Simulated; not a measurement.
# V3P: one candidate structure, part 2 of 2

Where does V3P go from the start given, BiF3 (D0_3) type (Fm-3m, No. 225)?

DFT PBE, scalar-relativistic, plane waves, PAW. Earlier steps stand in the parts before.

### Step 4. Full relaxation

File input.yaml:

```yaml
crystal:
  lattice:
    - [0.0, 2.9149117154, 2.9149117154]
    - [2.9149117154, 0.0, 2.9149117154]
    - [2.9149117154, 2.9149117154, 0.0]
  atoms:
    - { symbol: V, position: [0.5, 0.5, 0.5] }
    - { symbol: V, position: [0.25, 0.25, 0.25] }
    - { symbol: V, position: [0.75, 0.75, 0.75] }
    - { symbol: P, position: [0.0, 0.0, 0.0] }
basis:
  ecutwfc: 420
kpoints:
  mp_grid: { grid: [14, 14, 14] }
hamiltonian:
  xc: pbe
scf:
  occupations: { method: gaussian, width: 0.1 }
output:
  forces: true
  stress: true
  eigenvalues: true
  write_density: true
  write_potential: true
  elf: true
  volumetric_format: npy
relax:
  adjacent_minimum: "off"
  f_tol: 0.01
  max_steps: 80
  cell: { stress_tol: 0.05 }
```

Run with:

```sh
dft run input.yaml --threads 1 --pin off --max-ram 2560MiB --backend cpu --events-out ev --progress --plain --runs-dir out
```

The log of the run (excerpt; [...] marks lines left out):

```text
Warning: RAYON_NUM_THREADS=1 ignored (pool sized by the plan → 1); use --threads N
[...]
Pseudopotentials: kind: paw
Pseudopotential: V, paw, valence charge 13, recommended cutoff 420 eV (normal), V.paw
Pseudopotential: P, paw, valence charge 5, recommended cutoff 420 eV (normal), P.paw
Functional definition: PBE
[...]
Crystal: 4 atoms, lattice volume = 49.534 Å³
Basis set: ecut = 420 eV, 941 PW (Γ), exchange–correlation on 60×60×60 points (8 copies of the dense FFT grid, shifted against one another)
Bands: 27, of which v1, the nominal top of the filled ones, is band 22 counted from 1 (21 counted from 0)
Symmetry: 48 space group operations
Space group: Fm-3m (ITA 225), of the structure as read, at distance tolerance 3.7e-5 Å
k-points: 104 of 2744
[...]
SCF iter   1: F=—  HF=-9494.270370 eV  |F-HF|=—  |Δ(HF+E_count)|=         —  Δρ=8.41e-3  dr2=3.28e-2  ethr=1.77e-3  ⟨swp⟩=5.1  Hψ=10155  notcnv=0
[...]
  atom   2  V      0.00000000     0.00000000     0.00000000
  atom   3  V      0.00000000     0.00000000     0.00000000
  atom   4  P     -0.00000000     0.00000000    -0.00000000
[...]
--- Stress (GPa, compression-positive) ---
       -0.001596       0.000000       0.000000
       -0.000000      -0.001596       0.000000
       -0.000000       0.000000      -0.001596
  P = ⅓ Tr σ = -0.0016 GPa (-0.016 kbar)
--- Band table (eV; the first three rows and the last of 104) ---
[... band rows left out ...]
[...]
--- Relaxed structure (1 steps of the walk, 1 accepted, 1 SCFs on fresh bases) ---
  F+E_penalty+E_count = -9494.26593567 eV   max|allowed force component| = 2.776e-17 eV/Å   (the final SCF, on the basis selected at the relaxed cell)
  cell:  # Å, volume = 49.5343 Å³
    - [0.0, 2.9149117154, 2.9149117154]
    - [2.9149117154, 0.0, 2.9149117154]
    - [2.9149117154, 2.9149117154, 0.0]
  atoms:
    - { symbol: V, position: [0.5, 0.5, 0.5] }
    - { symbol: V, position: [0.25, 0.25, 0.25] }
    - { symbol: V, position: [0.75, 0.75, 0.75] }
    - { symbol: P, position: [0.0, 0.0, 0.0] }
```

It took 14 s on 1 thread of Arm Neoverse V2, shared host; peak memory 0.42 GiB.

The steps of the relaxation:

| step | energy from step 1 (eV/cell) | largest force component (eV/Å) | pressure (GPa) | volume (Å³) |
| --- | --- | --- | --- | --- |
| 1 | 0.0000 | 0.0000 | 0.00 | 49.53 |
| 2 | 0.0000 | 0.0000 | 0.00 | 49.53 |

Step 1 is the start. Step 2 repeats the geometry before it on a plane-wave basis chosen anew for that cell, so its energy need not be comparable with the rows above.

Lengths and angles in the start's conventional setting:

|  | before | after | change |
| --- | --- | --- | --- |
| a (Å) | 5.830 | 5.830 | 0.0 % |
| b (Å) | 5.830 | 5.830 | 0.0 % |
| c (Å) | 5.830 | 5.830 | 0.0 % |
| volume (Å³/atom) | 12.38 | 12.38 | 0.0 % |
| shortest distance (Å) | 2.524 | 2.524 | 0.0 % |
| space group (0.01 Å) | Fm-3m | Fm-3m | same |

Forces and stress were held to the start's 48 operations: a distortion of lower symmetry was not tested.

Axes a, b and c in the maps are those of this run's conventional cell (a, b, c = 5.830, 5.830, 5.830 Å).

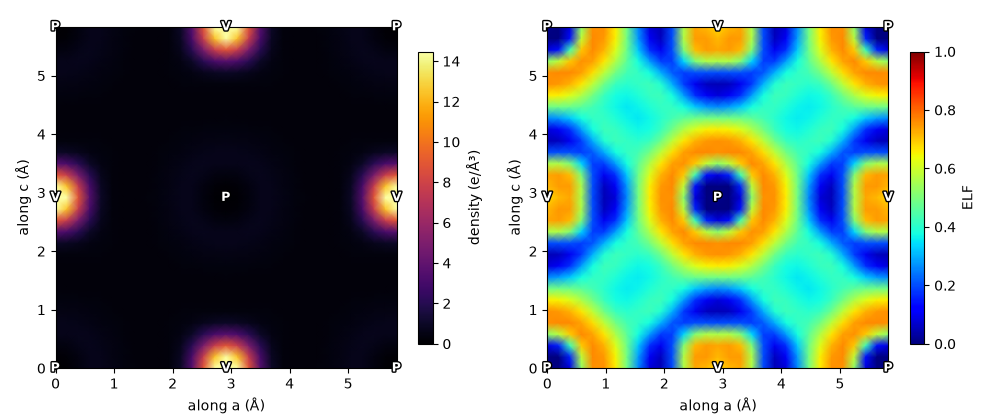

Density (left) and ELF (right) in a lattice plane of the grid's cell (edges 5.83 and 5.83 Å, at 0.000 of the third edge), which holds V and P. Only atoms in the plane are labelled. Both are smooth fields of the valence electrons: close to the nuclei they are not physical.

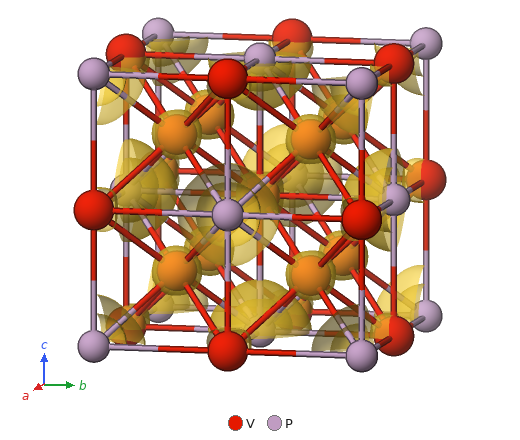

Surface of ELF = 0.70, drawn in one cell.

Outside the cores ELF peaks at 0.76 in the shell around P, 0.8 Å from P.

### Step 5. Variant: mp_grid.grid [7, 7, 7], n_extra_bands 32

File input.yaml:

```yaml
crystal:
  lattice:
    - [0.0, 2.9149117154, 2.9149117154]
    - [2.9149117154, 0.0, 2.9149117154]
    - [2.9149117154, 2.9149117154, 0.0]
  atoms:
    - { symbol: V, position: [0.5, 0.5, 0.5] }
    - { symbol: V, position: [0.25, 0.25, 0.25] }
    - { symbol: V, position: [0.75, 0.75, 0.75] }
    - { symbol: P, position: [0.0, 0.0, 0.0] }
basis:
  ecutwfc: 420
kpoints:
  mp_grid: { grid: [7, 7, 7] }
hamiltonian:
  xc: pbe
scf:
  occupations: { method: gaussian, width: 0.1 }
  n_extra_bands: 32
output:
  forces: true
  eigenvalues: true
  stress: true
```

Run with:

```sh
dft run input.yaml --threads 1 --pin off --max-ram 2560MiB --backend cpu --events-out ev --progress --plain --runs-dir out
```

The log of the run (excerpt; [...] marks lines left out):

```text
Warning: RAYON_NUM_THREADS=1 ignored (pool sized by the plan → 1); use --threads N
scf.n_extra_bands = 32 over 22 filled bands (N_el = 44.0): the run solves 54 bands
[...]
[... 4 set-up lines as earlier in the session ...]
[...]
Crystal: 4 atoms, lattice volume = 49.534 Å³
Basis set: ecut = 420 eV, 941 PW (Γ), exchange–correlation on 60×60×60 points (8 copies of the dense FFT grid, shifted against one another)
Bands: 54, of which v1, the nominal top of the filled ones, is band 22 counted from 1 (21 counted from 0)
[... 2 set-up lines as earlier in the session ...]
k-points: 20 of 343
[...]
SCF iter   1: F=—  HF=-9494.267027 eV  |F-HF|=—  |Δ(HF+E_count)|=         —  Δρ=9.30e-3  dr2=4.04e-2  ethr=1.77e-3  ⟨swp⟩=5.0  Hψ=4475  notcnv=0  defer=242
[...]
SCF iter   6: F=-9494.262682 eV  HF=-9494.262682 eV  |F-HF|=4.23e-9  |Δ(HF+E_count)|=  5.51e-10  Δρ=3.08e-6  dr2=4.91e-9  ethr=2.27e-10  ⟨swp⟩=13.7  Hψ=6346  notcnv=0
[...]
SCF converged after 6 iterations
Free energy (F): -9494.262682 eV
[...]
E sigma→0 (E₀):  -9494.250492 eV
Entropy (-TS):   -0.024380 eV (-6.095 meV/atom)
Fermi energy:    17.546887 eV
[...]
--- Forces (eV/Å), atoms counted from 1 ---
  atom   1  V      0.00000000    -0.00000000     0.00000000
  atom   2  V      0.00000000     0.00000000     0.00000000
  atom   3  V      0.00000000     0.00000000    -0.00000000
  atom   4  P     -0.00000000     0.00000000     0.00000000
[...]
--- Stress (GPa, compression-positive) ---
       -0.048454      -0.000000      -0.000000
       -0.000000      -0.048454      -0.000000
        0.000000       0.000000      -0.048454
  P = ⅓ Tr σ = -0.0485 GPa (-0.485 kbar)
--- Band table (eV; the first three rows and the last of 20) ---
[...]
```

Wall time 1.9 s (1 thread of Arm Neoverse V2, shared host); peak memory 0.32 GiB.

| run | ending | energy change | pressure (GPa) | gap (eV) | force (eV/Å) | cycles | time |
| --- | --- | --- | --- | --- | --- | --- | --- |
| step 4 | converged | 0 | 0.0 | 0.00 | 0.00 | - | 14 s |
| variant | converged | +0.8 meV/atom | 0.0 | 0.00 | 0.00 | 6 | 1.9 s |

Changing the k-point mesh and band count moves the energy by +0.8 meV/atom. Sampling errors of the energy have no fixed sign.

### Step 6. Results

This closing draws on all 2 parts. Changes of volume or cell count from the first structure of part 1.

Formation energies count from the elements, computed with the same settings in runs not shown here.

| quantity | value |
| --- | --- |
| cell (conventional) | a = 5.830 Å, b = 5.830 Å, c = 5.830 Å, α = 90.00°, β = 90.00°, γ = 90.00° |
| space group | Fm-3m (No. 225) |
| volume | 12.38 Å³/atom |
| gap on the mesh | none (metal) |
| formation energy from the elements | -0.336 eV/atom |

In words: The space group stayed Fm-3m, and from the first guess the volume went from 15.97 to 12.38 Å³/atom. With -0.34 eV/atom it lies under the elements, which doesn't yet make it stable against other compounds of them.
